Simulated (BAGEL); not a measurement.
**C2H6N− (SMILES C[N-]C) at HF/STO-3G (density fitting with qzvpp-jkfit)**

What is the energy change on altering one bond length of C2H6N− at HF/STO-3G (density fitting with qzvpp-jkfit)? 

The results are computed with BAGEL 1.2.2.

1 further run of the same task is left out (set aside as unsound or not needed).

### 1 Starting point

The species is C2H6N− (9 atoms), meant as a singlet with charge -1. SMILES: `C[N-]C`. The shape is that of a PBE0-D4/def2-TZVPD optimisation.

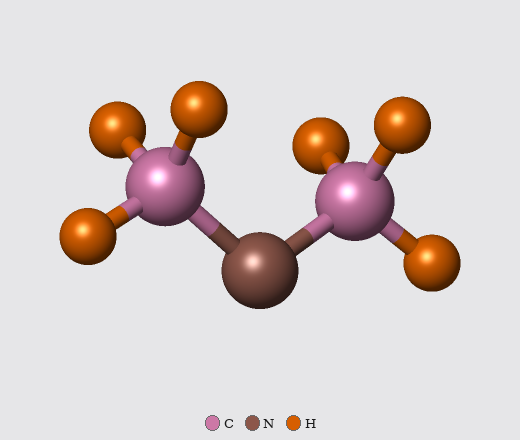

Viewed from a chosen angle; carbon pink, nitrogen brown, hydrogen orange.

### 2 The energy at HF/STO-3G (density fitting with qzvpp-jkfit)

File input.json:

```json
{ "bagel": [

{
  "title": "molecule",
  "basis": "sto-3g",
  "df_basis": "qzvpp-jkfit",
  "angstrom": true,
  "geometry": [
    { "atom": "C", "xyz": [      -0.215500,       0.815400,      -0.773200 ] },
    { "atom": "N", "xyz": [       0.473300,      -0.400500,      -0.660100 ] },
    { "atom": "C", "xyz": [       0.310000,      -0.895300,       0.641500 ] },
    { "atom": "H", "xyz": [      -1.330600,       0.752000,      -0.567800 ] },
    { "atom": "H", "xyz": [      -0.118500,       1.248200,      -1.781900 ] },
    { "atom": "H", "xyz": [       0.125500,       1.624700,      -0.053300 ] },
    { "atom": "H", "xyz": [      -0.767300,      -1.081600,       0.948500 ] },
    { "atom": "H", "xyz": [       0.834500,      -1.854000,       0.783400 ] },
    { "atom": "H", "xyz": [       0.688700,      -0.208900,       1.463000 ] }
  ]
},

{
  "title": "hf",
  "charge": -1
},

{
  "title": "print",
  "file": "orbitals.molden",
  "orbitals": true
}

]}
```

Command:

```
BAGEL_NUM_THREADS=1 BAGEL input.json > input.out
```

Output:

```text
* using 1 threads per process

  ===============================================================
  ===============================================================

  *** Geometry ***

  { "atom" : "C", "xyz" : [     -0.407236,      1.540883,     -1.461136 ] },
  { "atom" : "N", "xyz" : [      0.894407,     -0.756835,     -1.247408 ] },
  { "atom" : "C", "xyz" : [      0.585815,     -1.691872,      1.212259 ] },
  { "atom" : "H", "xyz" : [     -2.514470,      1.421074,     -1.072986 ] },
  { "atom" : "H", "xyz" : [     -0.223933,      2.358756,     -3.367303 ] },
  { "atom" : "H", "xyz" : [      0.237161,      3.070238,     -0.100722 ] },
  { "atom" : "H", "xyz" : [     -1.449987,     -2.043928,      1.792405 ] },
  { "atom" : "H", "xyz" : [      1.576976,     -3.503552,      1.480411 ] },
  { "atom" : "H", "xyz" : [      1.301454,     -0.394764,      2.764669 ] },

  Number of auxiliary basis functions:      335

  Since a DF basis is specified, we compute 2- and 3-index integrals:
    o Being stored without compression. Storage requirement is 0.001 GB

  Number of basis functions:       21
  Number of electrons      :       25

    * METHOD: MOLECULE                             0.07

  *** RHF ***

  === Nuclear Repulsion ===
    77.5450313998

      * DIIS with orbital gradients will be used.

  === RHF iteration (sto-3g) ===
      0       -131.68638343          0.02522164           0.00
      1       -131.77199479          0.00620361           0.00
      2       -131.77907210          0.00151354           0.00
      3       -131.77959571          0.00032537           0.00
      4       -131.77962562          0.00008127           0.00
      5       -131.77962809          0.00000763           0.00
      6       -131.77962812          0.00000259           0.00
      7       -131.77962812          0.00000029           0.00
      8       -131.77962812          0.00000005           0.00
      9       -131.77962812          0.00000001           0.00
    * SCF iteration converged.

    * Permanent dipole moment:
           (    0.397185,    -0.336210,    -0.554112) a.u.

    * METHOD: HF                                   0.07

    * METHOD: PRINT                                0.00

  ===============================================================
```

Wall time 0.26 s (1 thread of Arm Neoverse V1, shared host).

### 3 The distorted shape at the same level

File input.json:

```json
{ "bagel" : [

{
  "title" : "molecule",
  "basis" : "sto-3g",
  "df_basis" : "qzvpp-jkfit",
  "angstrom" : true,
  "geometry" : [
    { "atom" : "C", "xyz" : [    1.077292,    1.038966,   -1.141609 ] },
    { "atom" : "N", "xyz" : [    1.766092,   -0.176934,   -1.028509 ] },
    { "atom" : "C", "xyz" : [    1.602792,   -0.671734,    0.273091 ] },
    { "atom" : "H", "xyz" : [   -0.037808,    0.975566,   -0.936209 ] },
    { "atom" : "H", "xyz" : [    1.174292,    1.471766,   -2.150309 ] },
    { "atom" : "H", "xyz" : [    1.418292,    1.848266,   -0.421709 ] },
    { "atom" : "H", "xyz" : [   -0.767300,   -1.081600,    0.948500 ] },
    { "atom" : "H", "xyz" : [    2.127292,   -1.630434,    0.414991 ] },
    { "atom" : "H", "xyz" : [    1.981492,    0.014666,    1.094591 ] }
  ]
},
{ "title" : "hf", "charge" : -1 },
{ "title" : "print", "file" : "orbitals.molden", "orbitals" : true }

]}
```

Command:

```
BAGEL_NUM_THREADS=1 BAGEL input.json > input.out
```

Output:

```text
* using 1 threads per process

  ===============================================================
  ===============================================================

  *** Geometry ***

  { "atom" : "C", "xyz" : [      2.035787,      1.963361,     -2.157328 ] },
  { "atom" : "N", "xyz" : [      3.337430,     -0.334357,     -1.943600 ] },
  { "atom" : "C", "xyz" : [      3.028838,     -1.269393,      0.516067 ] },
  { "atom" : "H", "xyz" : [     -0.071447,      1.843553,     -1.769179 ] },
  { "atom" : "H", "xyz" : [      2.219090,      2.781235,     -4.063495 ] },
  { "atom" : "H", "xyz" : [      2.680183,      3.492717,     -0.796915 ] },
  { "atom" : "H", "xyz" : [     -1.449987,     -2.043928,      1.792405 ] },
  { "atom" : "H", "xyz" : [      4.019999,     -3.081074,      0.784219 ] },
  { "atom" : "H", "xyz" : [      3.744477,      0.027715,      2.068477 ] },

  Number of auxiliary basis functions:      335

  Since a DF basis is specified, we compute 2- and 3-index integrals:
    o Being stored without compression. Storage requirement is 0.001 GB

  Number of basis functions:       21
  Number of electrons      :       25

    * METHOD: MOLECULE                             0.07

  *** RHF ***

  === Nuclear Repulsion ===
    74.7572537221

      * DIIS with orbital gradients will be used.

  === RHF iteration (sto-3g) ===
      0       -131.49057302          0.02082697           0.00
      1       -131.55302082          0.01049073           0.00
      2       -131.56517737          0.00235892           0.00
      3       -131.56595221          0.00054075           0.00
      4       -131.56600947          0.00017943           0.00
      5       -131.56601620          0.00005575           0.00
      6       -131.56601695          0.00001966           0.00
      7       -131.56601706          0.00000730           0.00
      8       -131.56601708          0.00000283           0.00
      9       -131.56601708          0.00000152           0.00
     10       -131.56601708          0.00000069           0.00
     11       -131.56601708          0.00000027           0.00
     12       -131.56601708          0.00000011           0.00
     13       -131.56601708          0.00000003           0.00
     14       -131.56601708          0.00000001           0.00
     15       -131.56601708          0.00000001           0.00
    * SCF iteration converged.

    * Permanent dipole moment:
           (   -1.824651,    -1.511581,     0.933409) a.u.

    * METHOD: HF                                   0.10

    * METHOD: PRINT                                0.00

  ===============================================================
```

Run time: 0.28 s. Hardware: 1 thread of Arm Neoverse V1, shared host.

### 4 Outcome

Level: HF/STO-3G (density fitting with qzvpp-jkfit).

| quantity | value |
| --- | --- |
| first shape: total energy | -131.77963 Eh |
| first shape: HOMO energy | 3.65 eV |
| first shape: LUMO energy | 24.83 eV |
| first shape: HOMO–LUMO gap (to an unbound level, set by the basis) | 21.18 eV |
| distorted shape: total energy | -131.56602 Eh |
| distorted shape: HOMO energy | 3.89 eV |
| distorted shape: LUMO energy | 11.95 eV |
| distorted shape: HOMO–LUMO gap (to an unbound level, set by the basis) | 8.06 eV |
| energy change with the C3–H7 bond stretched from 1.136 to 2.498 Å | 5.813 eV |

**Reading.** With the C3–H7 bond stretched from 1.136 to 2.498 Å the energy rises by 5.81 eV (134 kcal/mol). The first shape isn't relaxed at this level, so the change isn't measured from a minimum. The minimal basis adds a large error of its own. The HOMO (first shape) lies at positive energy, 3.65 eV: the electron is unbound at this level or held by a compact basis; values depend on the basis. The HOMO (distorted shape) lies at positive energy, 3.89 eV: the electron is unbound at this level or held by a compact basis; values depend on the basis.
